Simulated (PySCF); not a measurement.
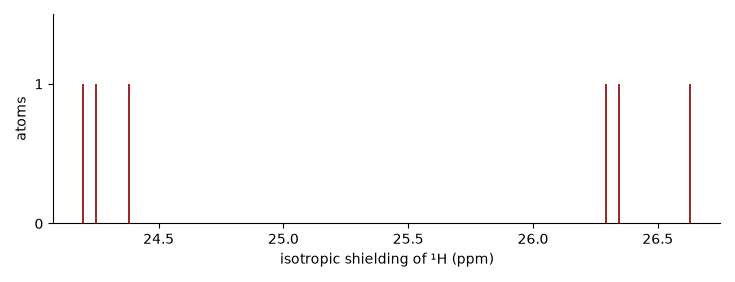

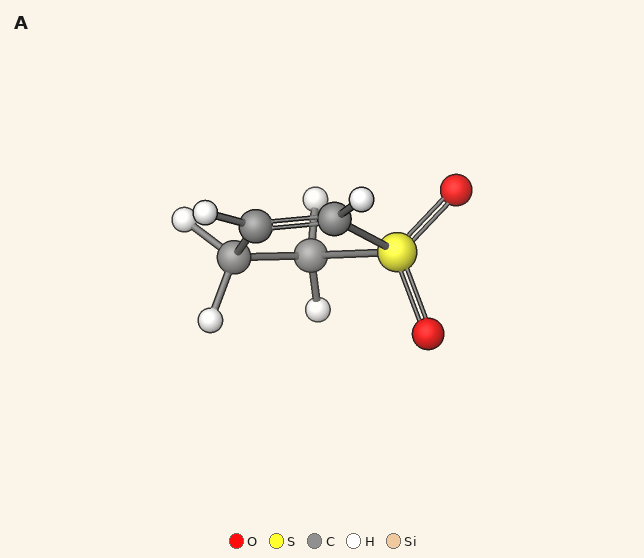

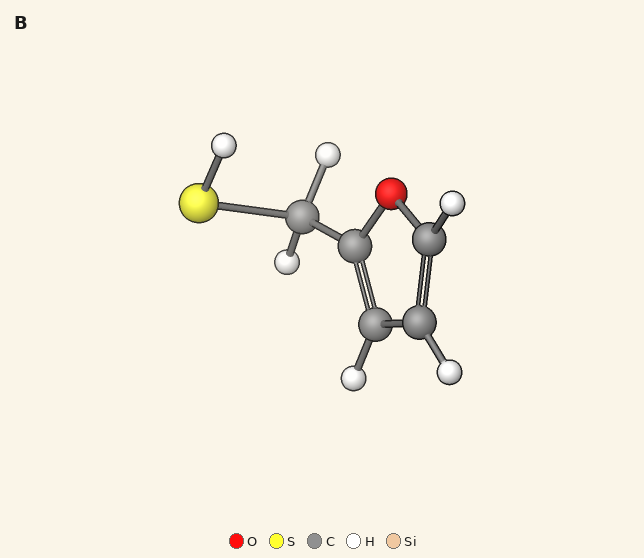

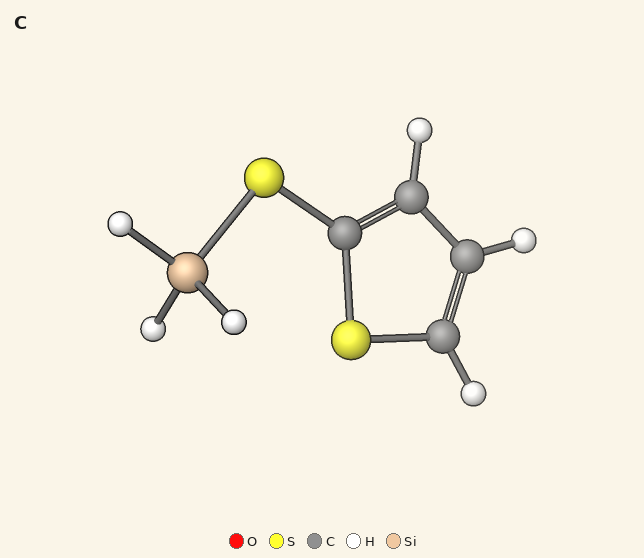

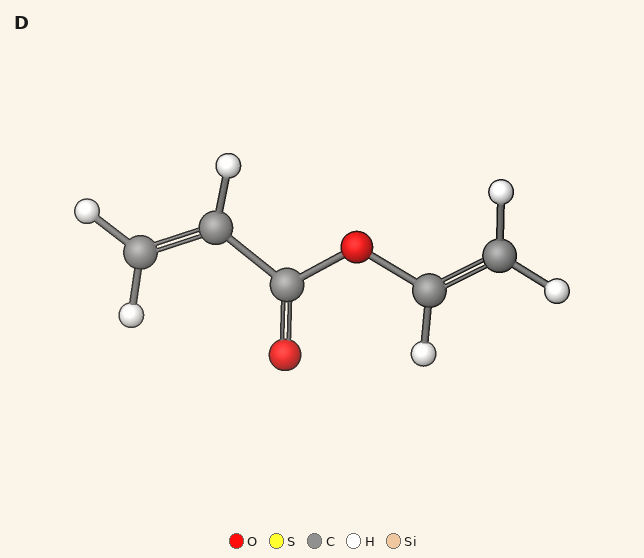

The sticks are computed shieldings of one of the molecules, for one fixed geometry (PBE0-D3(BJ)/def2-SVP) with near-equal lines merged to their mean. Low shielding means a high chemical shift. Method: GIAO PBE0/pcSseg-1 NMR shielding, non-relativistic, gas phase (PySCF 2.14.0).

Question: Match the spectrum to a structure.

Answer: C, `[SiH3]Sc1cccs1`. Its 6 H atoms give lines at 24.20, 24.25, 24.38, 26.29, 26.34, 26.63 ppm.

Cost: 4 timed runs behind this (PBE0/pcSseg-1 NMR shielding; inputs of 13 atoms) needed 9.8 to 26 s of wall time each, on one thread (processor not recorded).
